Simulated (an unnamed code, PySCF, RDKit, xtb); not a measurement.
# AgCOF: a search for the lowest isomer

Given the formula AgCOF and nothing else, which arrangement of the atoms is the most stable in the gas at 298.15 K, and what are its properties?

Plan: many cheap relaxations first (GFN2-xTB), then density-functional screening, relaxation at r2SCAN-D4/def2-SVP, vibrations and a final energy. The numbers are computed, not measured.

6 further runs of the same task are left out: 6 set aside as unsound or not needed.

**1. Drawing up candidates**

A program enumerates the bonding patterns with one Lewis structure each (two rings at most, one unusual centre or charged pair), with their diastereomers. O–O, O–halogen and N–halogen bonds and N–N–N chains are not drawn. That gives 5 candidates.

| label | SMILES | spin |
| --- | --- | --- |
| c056 | O=[C](F)[Ag] | singlet |
| c280 | F[C][O][Ag] | singlet |
| c340 | O=[C+][Ag-][F] | singlet |
| c461 | F[C][O][Ag] | triplet |
| c725 | F[C+]1[O][Ag-]1 | singlet |

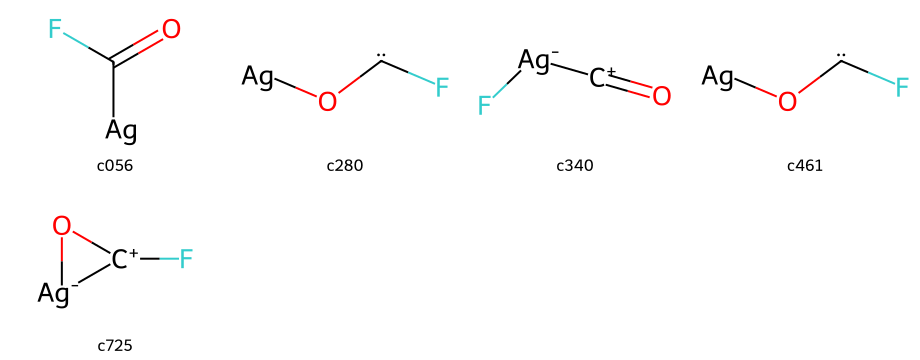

Structural formulas of the candidates.

Candidates are built by distance geometry, with a force field where one applies, in up to four conformers (letters a to d). 6 starts with atoms placed at random are added, to find patterns that the rules miss.

**2. Cheap relaxation of all starts**

All 11 starts are relaxed the same way. One of them, c725a (enumerated, embedded by distance geometry and UFF), in full:

The input, start.xyz:

```xyz
4
c725a
C     -0.947755    -1.877243     0.694138
Ag    -4.172210    -2.174864     0.581174
F      0.286794    -2.251311     0.218544
O     -2.253974    -1.981980     0.628548
```

Started as:

```console
$ xtb start.xyz --gfn 2 --opt
```

The log of the run, shortened:

```text
* xtb version 6.7.1
[...]
          :  # basis functions                  22          :
[...]
          :  # electrons                        28          :
[...]
          :  Hamiltonian                  GFN2-xTB          :
[...]
          :  net charge                          0          :
          :  unpaired electrons                  0          :
[...]
   *** convergence criteria satisfied after 20 iterations ***
[...]
   *** GEOMETRY OPTIMIZATION CONVERGED AFTER 48 ITERATIONS ***
[...]
   *** convergence criteria satisfied after 3 iterations ***
[...]
         ::                     SUMMARY                     ::
         :::::::::::::::::::::::::::::::::::::::::::::::::::::
         :: total energy             -14.784822086149 Eh    ::
         :: gradient norm              0.000610367022 Eh/a0 ::
         :: HOMO-LUMO gap              3.269458487243 eV    ::
         ::.................................................::
         :: SCC energy               -14.838407495652 Eh    ::
         :: -> isotropic ES            0.033282672225 Eh    ::
         :: -> anisotropic ES          0.004031852867 Eh    ::
         :: -> anisotropic XC         -0.014547557160 Eh    ::
         :: -> dispersion             -0.001938492503 Eh    ::
         :: repulsion energy           0.053585409503 Eh    ::
         :: add. restraining           0.000000000000 Eh    ::
         :: total charge               0.000000000000 e     ::
         :::::::::::::::::::::::::::::::::::::::::::::::::::::
[...]
        14        2.0000           -0.3951684             -10.7531 (HOMO)
        15                         -0.2750180              -7.4836 (LUMO)
[...]
     #   Z          covCN         q      C6AA      α(0)
     1   6 C        2.489     0.261    22.786     7.796
     2  47 Ag       0.858     0.219   253.502    33.066
     3   9 F        0.784    -0.226    11.506     4.007
     4   8 O        0.857    -0.254    18.964     5.839
[...]
     #   Z sym  total        # sym  WBO       # sym  WBO       # sym  WBO
 ---------------------------------------------------------------------------
     1   6 C    3.740 --     4 O    1.956     3 F    0.895     2 Ag   0.889
     2  47 Ag   1.142 --     1 C    0.889     4 O    0.145     3 F    0.107
     3   9 F    1.151 --     1 C    0.895     4 O    0.149     2 Ag   0.107
     4   8 O    2.250 --     1 C    1.956     3 F    0.149     2 Ag   0.145
 ---------------------------------------------------------------------------
[...]
molecular dipole:
                 x           y           z       tot (Debye)
 q only:       -1.408       0.393       0.382
   full:       -2.402       0.840       0.722       6.722
molecular quadrupole (traceless):
[...]
          | TOTAL ENERGY              -14.784822086149 Eh   |
          | GRADIENT NORM               0.000610367022 Eh/α |
          | HOMO-LUMO GAP               3.269458487243 eV   |
           -------------------------------------------------
[...]
```

**3. Distinct minima at GFN2-xTB**

11 of the 11 relaxations converged; 7 ended on a minimum already found. 4 distinct structures remain:

| label | start | SMILES after | spin | energy (kcal/mol) | note |
| --- | --- | --- | --- | --- | --- |
| c012 | random and drawn | [O][C][Ag][F] ‡ | singlet | 0.0 |  |
| c991 | random and drawn | [F][Ag]1[C][O]1 ‡ | singlet | 5.3 |  |
| c056a | drawn | O=[C](F)[Ag] | singlet | 12.7 |  |
| c461a | drawn | [Ag].[O][C][F] ‡ | triplet | 80.9 | loosely bound |

‡ marks the bonded skeleton alone, with all bonds drawn single: no Lewis structure was assigned that passes a check against the bond lengths.

GFN2-xTB has no spin polarisation, so it can't rank spin states and is rough for open shells.

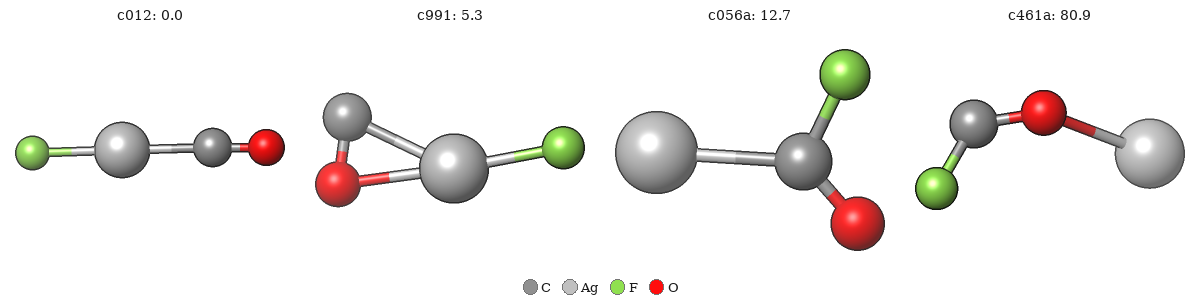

The 4 lowest minima that did not fall apart, with their GFN2-xTB energies in kcal/mol.

**4. Second filter: single points**

A choice of the minima (the low ones first, few conformers of a pattern, up to a cap) and the lowest that fell apart get a single point at r2SCAN-D4/def2-SVP on the tight-binding geometry, and one at HF/STO-3G for comparison. The lowest singlets are also tried as triplets at the same geometry (label ending in t). The first, c012:

The input, input.yaml:

```yaml
crystal:
  periodic: [false, false, false]
  atoms:
    - symbol: C
      position_ang: [1.353094, 0.244836, 0.150897]
    - symbol: Ag
      position_ang: [-0.462690, -0.339333, 0.233231]
    - symbol: F
      position_ang: [-2.254770, -0.927197, 0.320117]
    - symbol: O
      position_ang: [2.438387, 0.564414, 0.118645]
basis:
  gaussian: {orbitals: def2-SVP}
hamiltonian: {xc: {name: r2SCAN}, dispersion: d4}
scf: {lower_state_search: off}
```

Started as:

```console
$ dft run input.yaml --threads 1 --pin off --max-ram 2610MiB --events-out events.jsonl --progress --plain --runs-dir runs
```

The log of the run, shortened:

```text
Warning: RAYON_NUM_THREADS=1 ignored (pool sized by the plan → 1); use --threads N
Functional definition: r2SCAN
  name "r2SCAN"
[...]
731 factors; their error is unknown
[...]
mean field -9794.13952117 eV, -359.9279886969 hartree, gradient 2.8e-6 eV, S^2 0.000000; 0 other end points of the search recorded, 0 dependent functions left out
reference -9794.13953819 eV, -359.9279893223 hartree; 21, 21 occupied and 52, 52 virtual orbitals, 731 factors
Total energy: -9794.15530382 eV, -359.9285686986 hartree
Checks for a lower state left out: stability, starts, cluster_reference, orbital_swaps, neighbouring_geometries, increment
```

Wall time 5.4 s (1 thread of AMD EPYC (Zen 3), shared host).

Relative energies in kcal/mol, each column from its lowest structure that stays in one piece:

| label | SMILES | spin | GFN2-xTB | HF/STO-3G | r2SCAN-D4/def2-SVP |
| --- | --- | --- | --- | --- | --- |
| c012 | [O][C][Ag][F] ‡ | singlet | 0.0 | 0.0 | 0.0 |
| c056a | O=[C](F)[Ag] | singlet | 12.7 | 55.7 | 18.6 |
| c991 | [F][Ag]1[C][O]1 ‡ | singlet | 5.3 | 33.3 | 38.8 |
| c461a | [Ag].[O][C][F] ‡ | triplet | 80.9 | 55.5 | 68.4 |
| c056at | O=[C](F)[Ag] | triplet | – | – | 72.9 |
| c012t | [O][C][Ag][F] ‡ | triplet | – | – | 103.2 |
| c991t | [F][Ag]1[C][O]1 ‡ | triplet | – | – | 135.5 |

‡ marks the bonded skeleton alone, with all bonds drawn single: no Lewis structure was assigned that passes a check against the bond lengths.

**5. Third filter: density-functional geometries**

3 candidates are relaxed at r2SCAN-D4/def2-SVP (chosen among the lowest in one piece). The first, c012:

Edit input.yaml of step 4 so:

```diff
@@ -12,4 +12,10 @@
 basis:
-  gaussian: {orbitals: def2-SVP}
-hamiltonian: {xc: {name: r2SCAN}, dispersion: d4}
-scf: {lower_state_search: off}
+  gaussian:
+    orbitals: def2-SVP
+hamiltonian:
+  xc: r2scan
+  dispersion: d4
+scf:
+  lower_state_search: "off"
+relax:
+  f_tol: 0.003
```

Started as:

```console
$ dft run input.yaml --threads 1 --pin off --max-ram 2610MiB --events-out events.jsonl --progress --plain --runs-dir runs
```

The log of the run, shortened:

```text
Warning: RAYON_NUM_THREADS=1 ignored (pool sized by the plan → 1); use --threads N
[...]
[... 2 set-up lines as earlier in the session ...]
[...]
731 factors; their error is unknown
[...]
mean field -9794.13952117 eV, -359.9279886967 hartree, gradient 4.8e-6 eV, S^2 0.000000; 0 other end points of the search recorded, 0 dependent functions left out
[...]
reference -9794.13953819 eV, -359.9279893221 hartree; 21, 21 occupied and 52, 52 virtual orbitals, 731 factors
relax step   1: F+E_penalty+E_count = -9794.15528680 eV  Δ(F+E_penalty+E_count) = +0.000e0 eV  max|allowed force component| = 6.711e-1 eV/Å  Δτ_max = 0.0000 Å  (16 SCF iters, accepted)
[...]
relax step   4: F+E_penalty+E_count = -9794.16938776 eV  Δ(F+E_penalty+E_count) = -9.105e-5 eV  max|allowed force component| = 1.628e-2 eV/Å  Δτ_max = 0.0022 Å  (22 SCF iters, accepted)
[...]
relax step   5: F+E_penalty+E_count = -9794.16953254 eV  Δ(F+E_penalty+E_count) = -1.448e-4 eV  max|allowed force component| = 8.863e-4 eV/Å  Δτ_max = 0.0083 Å  (20 SCF iters, accepted)
Total energy: -9794.16954949 eV, -359.9290922173 hartree
Atom 0 at     1.370190     0.237659     0.157374 Å, force    -0.000422    -0.000587     0.000229 eV/Å
Atom 1 at    -0.461101    -0.346259     0.237087 Å, force    -0.000092    -0.000886     0.000523 eV/Å
Atom 2 at    -2.287533    -0.930298     0.317542 Å, force     0.000038     0.000642    -0.000369 eV/Å
Atom 3 at     2.452465     0.581618     0.110887 Å, force     0.000475     0.000831    -0.000383 eV/Å
Dipole moment:     0.880082     0.281381    -0.038742 e Å
Checks for a lower state left out: stability, starts, cluster_reference, orbital_swaps, neighbouring_geometries, increment
```

Wall time 35 s (1 thread of AMD EPYC (Zen 3), shared host).

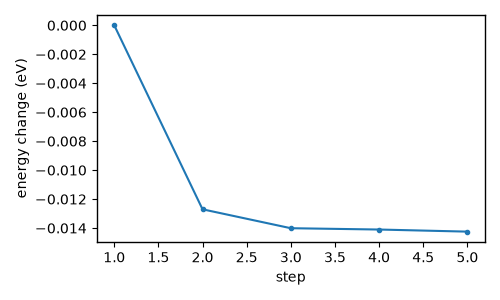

Energy along the run, all evaluated steps.

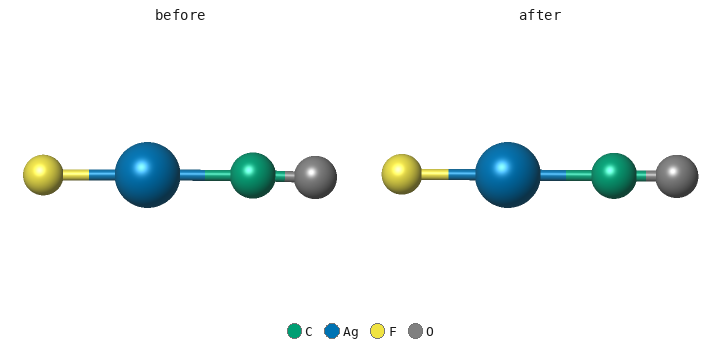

Before and after, at one scale.

After the run. Bond lengths: C1–Ag2 1.924 Å, Ag2–F3 1.919 Å, C1–O4 1.137 Å. Angles: C1–Ag2–F3 179.9°, Ag2–C1–O4 179.9°.

**6. Ranking at r2SCAN-D4/def2-SVP**

| label | spin | r2SCAN-D4/def2-SVP (kcal/mol) | r2SCAN-D4/def2-SVP, relaxed (kcal/mol) | time | note |
| --- | --- | --- | --- | --- | --- |
| c991 | singlet | 38.8 | 0.0 | 90 s | same minimum as c012 |
| c012 | singlet | 0.0 | 0.0 | 35 s |  |
| c056a | singlet | 18.6 | 16.5 | 56 s |  |

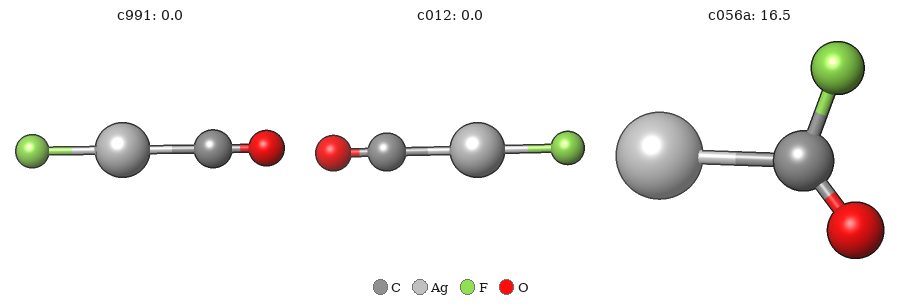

The relaxed structures, with energies at r2SCAN-D4/def2-SVP in kcal/mol.

**7. Are they minima? Harmonic frequencies**

The lowest few in one piece go on as finalists. Harmonic vibrations at r2SCAN-D4/def2-SVP test each finalist and give the zero-point energy and the thermal terms. The first, c012:

The input, input.yaml:

```yaml
basis:
  gaussian: {orbitals: def2-SVP}
crystal:
  periodic: [false, false, false]
  atoms:
    - {symbol: C, position_ang: [0.000000, 0.000000, -1.157556]}
    - {symbol: Ag, position_ang: [0.000000, 0.000000, 0.766227]}
    - {symbol: F, position_ang: [0.000000, 0.000000, 2.685452]}
    - {symbol: O, position_ang: [0.000000, 0.000000, -2.294124]}
magnetization: {spin_polarized: false}
hamiltonian: {xc: r2scan, dispersion: d4}
scf: {lower_state_search: "off"}
phonons: {}
```

Started as:

```console
$ dft run input.yaml --threads 1 --pin off --max-ram 2610MiB --events-out events.jsonl --progress --plain --runs-dir runs
```

The log of the run, shortened:

```text
Warning: RAYON_NUM_THREADS=1 ignored (pool sized by the plan → 1); use --threads N
[... 2 set-up lines as earlier in the session ...]
[...]
731 factors; their error is unknown
[...]
mean field -9794.15384288 eV, -359.9285150098 hartree, gradient 5.5e-6 eV, S^2 0.000000; 0 other end points of the search recorded, 0 dependent functions left out
[...]
reference -9794.15385983 eV, -359.9285156328 hartree; 21, 21 occupied and 52, 52 virtual orbitals, 731 factors
[...]
731 factors; their error is unknown
mean field -9794.15382949 eV, -359.9285145177 hartree, gradient 1.6e-6 eV, S^2 0.000000; 0 other end points of the search recorded, 0 dependent functions left out
[...]
reference -9794.15384644 eV, -359.9285151406 hartree; 21, 21 occupied and 52, 52 virtual orbitals, 731 factors
[...]
731 factors; their error is unknown
[...]
731 factors; their error is unknown
mean field -9794.15347098 eV, -359.9285013429 hartree, gradient 1.6e-6 eV, S^2 0.000000; 0 other end points of the search recorded, 0 dependent functions left out
[...]
reference -9794.15348793 eV, -359.9285019659 hartree; 21, 21 occupied and 52, 52 virtual orbitals, 731 factors
Total energy: -9794.16955059 eV, -359.9290922578 hartree
Atom 0 at     0.000000     0.000000    -1.157556 Å, force    -0.000000     0.000000     0.000647 eV/Å
Atom 1 at     0.000000     0.000000     0.766227 Å, force    -0.000000    -0.000000     0.000363 eV/Å
Atom 2 at     0.000000     0.000000     2.685452 Å, force     0.000000     0.000000    -0.000223 eV/Å
Atom 3 at     0.000000     0.000000    -2.294124 Å, force     0.000000    -0.000000    -0.000788 eV/Å
Dipole moment:     0.000000    -0.000000    -0.924781 e Å
Vibrations: 92.89 92.89 351.75 351.75 402.30 615.88 2206.89 cm⁻¹, zero-point energy 0.255057 eV
Checks for a lower state left out: stability, starts, cluster_reference, orbital_swaps, neighbouring_geometries, increment
```

Run time: 2.3 min. Hardware: 1 thread of AMD EPYC (Zen 3), shared host.

**8. Zero-point energy and free-energy terms**

At 298.15 K and 1 atm, ideal gas, rigid rotor and harmonic oscillator:

| label | SMILES | spin | point group | lowest mode (cm⁻¹) | zero-point (kcal/mol) | G − E (kcal/mol) |
| --- | --- | --- | --- | --- | --- | --- |
| c012 | [O][C][Ag][F] ‡ | singlet | C∞v | 93 | 5.9 | -11.2 |
| c056a | O=[C](F)[Ag] | singlet | Cs | 193 | 6.4 | -11.9 |

‡ marks the bonded skeleton alone, with all bonds drawn single: no Lewis structure was assigned that passes a check against the bond lengths.

**9. Energies at the top level**

Each finalist gets a single point at CCSD(T)/def2-TZVPP.

c012, CCSD(T)/def2-TZVPP:

The input, input.yaml:

```yaml
crystal:
  periodic: [false, false, false]
  atoms:
    - {symbol: C, position_ang: [0.000000, 0.000000, -1.157556]}
    - {symbol: Ag, position_ang: [0.000000, 0.000000, 0.766227]}
    - {symbol: F, position_ang: [0.000000, 0.000000, 2.685452]}
    - {symbol: O, position_ang: [0.000000, 0.000000, -2.294124]}
basis:
  gaussian: {orbitals: def2-TZVPP}
correlation: {method: ccsd_t, frozen_orbitals: {F: 1, C: 1, Ag: 0, O: 1}}
```

Started as:

```console
$ dft run input.yaml --threads 1 --pin off --max-ram 2610MiB --events-out events.jsonl --progress --plain --runs-dir runs
```

The log of the run, shortened:

```text
Warning: RAYON_NUM_THREADS=1 ignored (pool sized by the plan → 1); use --threads N
Functional definition: HF
  name "HF"
[...]
1016 factors; integrals over basis functions are off by at most 1.3e-3 eV
[...]
mean field -9752.01833081 eV, -358.3800635017 hartree, gradient 1.7e-6 eV, S^2 0.000000; 0 other end points of the search recorded, 0 dependent functions left out
3 core orbitals not correlated: weight in the atoms' cores, before any rotation towards them, 1.000 or more for the frozen orbitals, at most 0.000 for the correlated occupied ones
reference -9752.01833081 eV, -358.3800635017 hartree; 18, 18 occupied and 128, 128 virtual orbitals, 1016 factors
second order -36.10873687 eV of doubles, -0.00000000 eV of singles
cycle   1  -33.55647759 eV  change     2.6e0 eV  update   1.9e-1
[...]
cycle  13  -34.79112578 eV  change    8.1e-6 eV  update   7.6e-6
perturbative correction -1.35780271 eV, -0.0498983292 hartree
Total energy: -9788.16725929 eV, -359.7085121208 hartree
```

Run time: 73 s. Hardware: 1 thread of AMD EPYC (Zen 3), shared host; peak memory 0.8 GiB.

**10. c056a at CCSD(T)/def2-TZVPP**

The input, input.yaml:

```yaml
crystal:
  periodic: [false, false, false]
  atoms:
    - {symbol: C, position_ang: [-1.694098, -2.300939, 0.544811]}
    - {symbol: Ag, position_ang: [-3.058131, -0.810055, 0.134350]}
    - {symbol: F, position_ang: [-0.485463, -1.768607, 0.900781]}
    - {symbol: O, position_ang: [-1.835188, -3.476366, 0.507930]}
basis:
  gaussian:
    orbitals: def2-TZVPP
correlation:
  method: ccsd_t
  frozen_orbitals: {F: 1, C: 1, Ag: 0, O: 1}
```

Started as:

```console
$ dft run input.yaml --threads 1 --pin off --max-ram 2610MiB --events-out events.jsonl --progress --plain --runs-dir runs
```

The log of the run, shortened:

```text
Warning: RAYON_NUM_THREADS=1 ignored (pool sized by the plan → 1); use --threads N
[... 2 set-up lines as earlier in the session ...]
[...]
1020 factors; integrals over basis functions are off by at most 1.0e-3 eV
[...]
mean field -9751.38203664 eV, -358.3566801223 hartree, gradient 3.1e-6 eV, S^2 0.000000; 0 other end points of the search recorded, 0 dependent functions left out
3 core orbitals not correlated: weight in the atoms' cores, before any rotation towards them, 1.000 or more for the frozen orbitals, at most 0.000 for the correlated occupied ones
reference -9751.38203664 eV, -358.3566801223 hartree; 18, 18 occupied and 128, 128 virtual orbitals, 1020 factors
second order -35.53659092 eV of doubles, -0.00000000 eV of singles
cycle   1  -33.45038988 eV  change     2.1e0 eV  update   1.6e-1
[...]
cycle  14  -34.52925359 eV  change    9.7e-6 eV  update   6.8e-6
perturbative correction -1.30003871 eV, -0.0477755412 hartree
Total energy: -9787.21132893 eV, -359.6733823282 hartree
```

It took 5.2 min on 1 thread of AMD EPYC (Zen 3), shared host; peak memory 1.3 GiB.

**11. Free energies and the winner**

Energies in kcal/mol from c012; G adds the thermal terms to the CCSD(T)/def2-TZVPP energy. The columns left of the relaxed level are at the tight-binding geometries.

| label | SMILES | spin | GFN2-xTB | HF/STO-3G | r2SCAN-D4/def2-SVP | r2SCAN-D4/def2-SVP, relaxed | HF/def2-TZVPP | MP2/def2-TZVPP | CCSD(T)/def2-TZVPP | G | share at equilibrium | T1 |
| --- | --- | --- | --- | --- | --- | --- | --- | --- | --- | --- | --- | --- |
| c012 | [O][C][Ag][F] ‡ | singlet | 0.0 | 0.0 | 0.0 | 0.0 | 0.0 | 0.0 | 0.0 | 0.0 | 100.0 % | 0.020 |
| c056a | O=[C](F)[Ag] | singlet | 12.7 | 55.7 | 18.6 | 16.5 | 14.7 | 27.9 | 22.0 | 21.4 | < 0.1 % | 0.025 |

‡ marks the bonded skeleton alone, with all bonds drawn single: no Lewis structure was assigned that passes a check against the bond lengths.

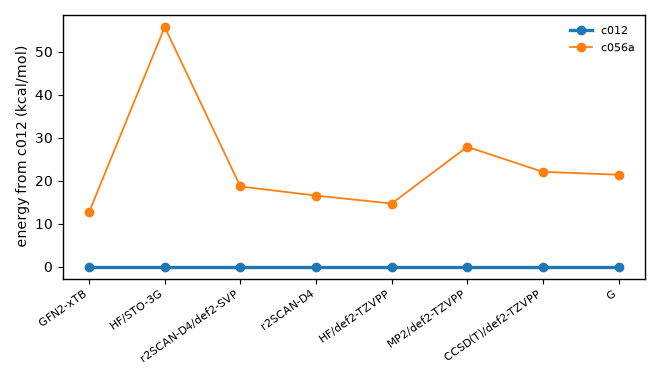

The finalists at each level, measured from c012.

Lowest found: c012, `[O][C][Ag][F]` ‡, a singlet of point group C∞v. Bond lengths: C1–Ag2 1.924 Å, Ag2–F3 1.919 Å, C1–O4 1.137 Å. Angles: C1–Ag2–F3 180.0°, Ag2–C1–O4 180.0°.

```xyz
4

C     0.0000    0.0000   -1.1576
Ag    0.0000    0.0000    0.7662
F     0.0000    0.0000    2.6855
O     0.0000    0.0000   -2.2941
```

‡ marks the bonded skeleton alone, with all bonds drawn single: no Lewis structure was assigned that passes a check against the bond lengths.

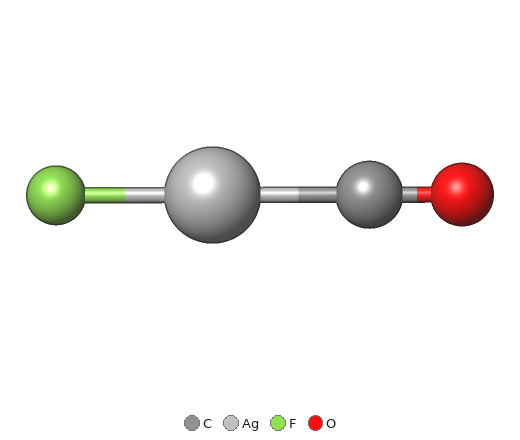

The lowest structure found, seen from a chosen angle (carbon grey, silver light grey, fluorine green, oxygen red).

**12. Density, orbitals and dipole (PBE0/def2-TZVPD)**

The input, input.yaml:

```yaml
crystal:
  periodic: [false, false, false]
  atoms:
    - {symbol: C, position_ang: [0.000000, 0.000000, -1.157556]}
    - {symbol: Ag, position_ang: [0.000000, 0.000000, 0.766227]}
    - {symbol: F, position_ang: [0.000000, 0.000000, 2.685452]}
    - {symbol: O, position_ang: [0.000000, 0.000000, -2.294124]}
basis:
  gaussian: {orbitals: def2-TZVPD}
hamiltonian: {xc: {name: PBE0}}
output: {forces: true, orbitals: {seedname: orbitals}}
```

Started as:

```console
$ dft run input.yaml --threads 1 --pin off --max-ram 2610MiB --events-out events.jsonl --progress --plain --runs-dir runs
```

The log of the run, shortened:

```text
Warning: RAYON_NUM_THREADS=1 ignored (pool sized by the plan → 1); use --threads N
Functional definition: PBE0
  name "PBE0"
[...]
941 factors; their error is unknown
[...]
mean field -9797.34836151 eV, -360.0459114043 hartree, gradient 4.1e-5 eV, S^2 0.000000; 0 other end points of the search recorded, 0 dependent functions left out
[...]
reference -9797.34840096 eV, -360.0459128541 hartree; 21, 21 occupied and 136, 136 virtual orbitals, 941 factors
Total energy: -9797.34840096 eV, -360.0459128541 hartree
Atom 0 at     0.000000     0.000000    -1.157556 Å, force    -0.000000    -0.000000    -1.809811 eV/Å
Atom 1 at     0.000000     0.000000     0.766227 Å, force     0.000000    -0.000000    -0.131403 eV/Å
Atom 2 at     0.000000     0.000000     2.685452 Å, force    -0.000000     0.000000     0.338581 eV/Å
Atom 3 at     0.000000     0.000000    -2.294124 Å, force     0.000000     0.000000     1.602634 eV/Å
Dipole moment:     0.000000     0.000000    -1.085765 e Å
```

Run time: 14 s. Hardware: 1 thread of AMD EPYC (Zen 3), shared host.

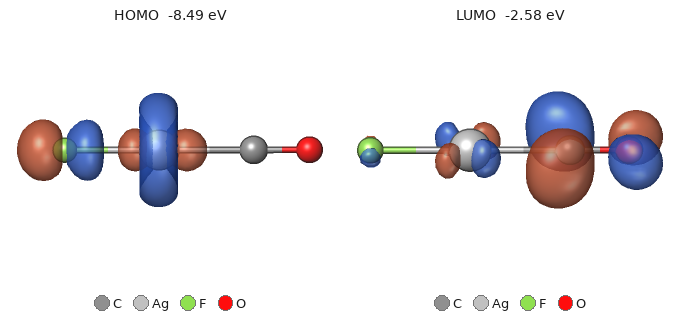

Frontier orbitals of this run, surfaces at ±0.2 Å^-3/2.

(Part 1 of 2 ends here.)
